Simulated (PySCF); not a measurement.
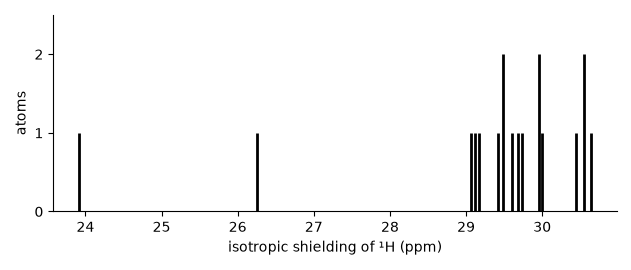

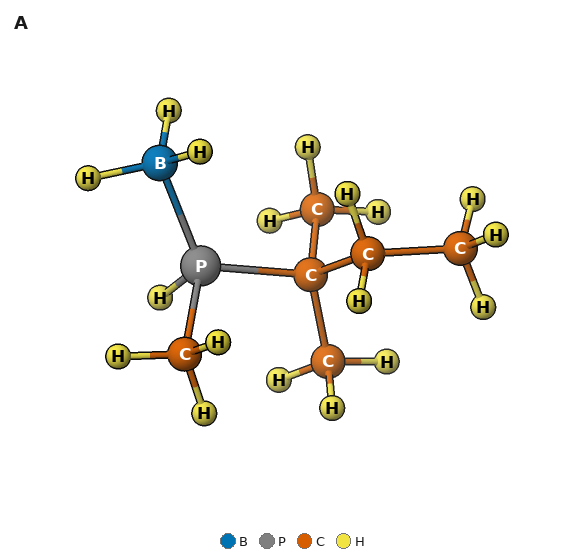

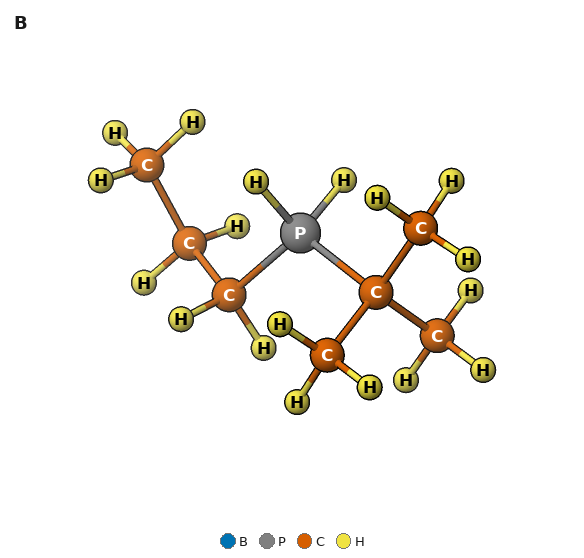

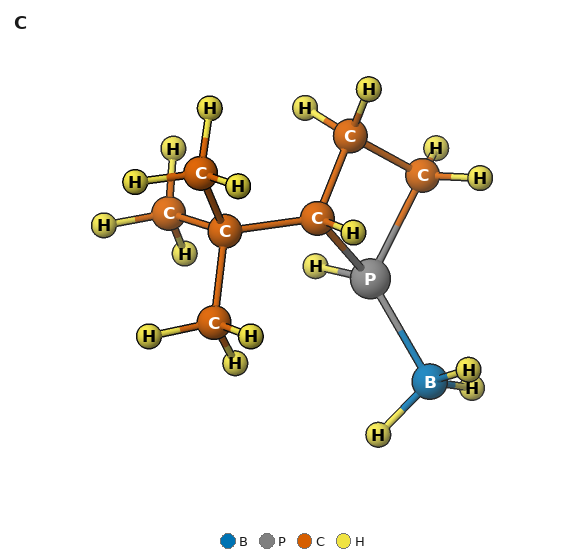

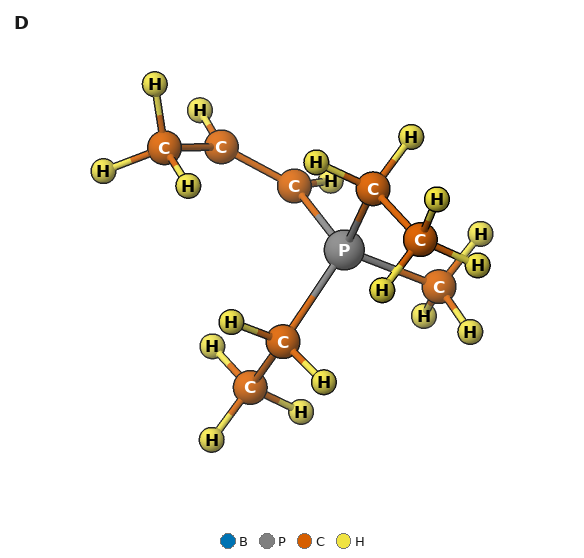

The sticks are computed shieldings of one of the molecules, for one fixed geometry (GFN2-xTB) with near-equal lines merged to their mean. Low shielding means a high chemical shift. Method: GIAO PBE0/pcSseg-1 NMR shielding, non-relativistic, gas phase (PySCF 2.14.0).

Question: Which molecule gives this pattern?

Answer: D, `C/C=C\[P+](C)(CC)CC`. Its 18 H atoms give lines at 23.91, 26.26, 29.06, 29.11, 29.17, 29.42, 29.49 (2 atoms), 29.60, 29.69, 29.74, 29.95 (2 atoms), 30.00, 30.44, 30.55 (2 atoms), 30.64 ppm.

The geometry is semi-empirical. Around B, P such bond lengths and angles can be off by a tenth of an ångström or more and by several degrees, and values that hang on the shape move with them.

Timing: 4 timed runs behind this (PBE0/pcSseg-1 NMR shielding; inputs of 26 to 27 atoms) took 41 to 80 s of wall time each, on one thread of Arm Neoverse V1 or Arm Neoverse V2. The hosts were shared with other jobs, which can slow a run.
